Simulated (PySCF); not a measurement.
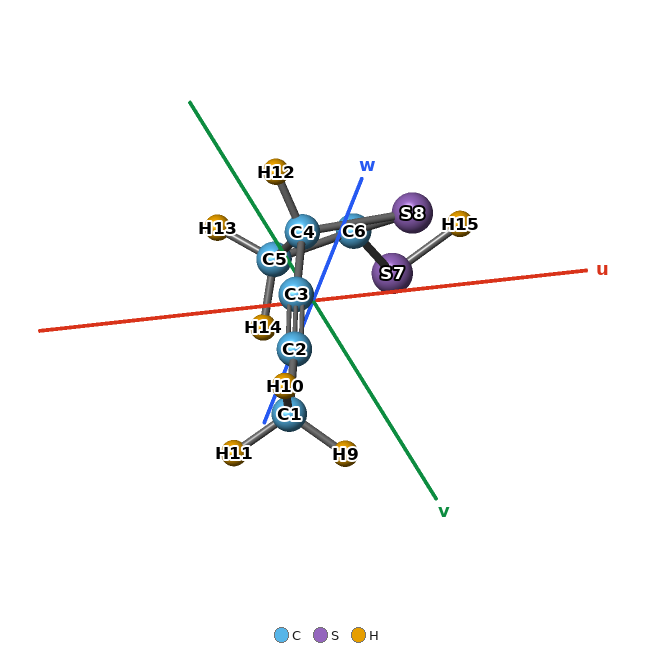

The lines u, v and w are the principal axes of the g tensor. State: neutral, doublet. The computed structure is the end point of a GFN2-xTB optimisation. No frequency run is at hand to confirm it as a minimum. Level of theory: UKS B3LYP, pcH-1 on C H S, non-relativistic, mean-field spin-orbit, GIAO (PySCF 2.14.0).

Along which axis does g lie farthest from the free-electron value?

Along u: the shift is 8063 ppm.

Give the principal values and shifts.

| axis | g | shift (ppm) |
| --- | --- | --- |
| u | 2.01038 | 8063 |
| v | 2.00132 | −999 |
| w | 2.00424 | 1918 |

Time and hardware: the PySCF run behind this (15 atoms in its input) took 2.9 min of wall time on one thread of Arm Neoverse N1, with a peak memory of 1 GiB. The host was shared with other jobs, which can slow a run.
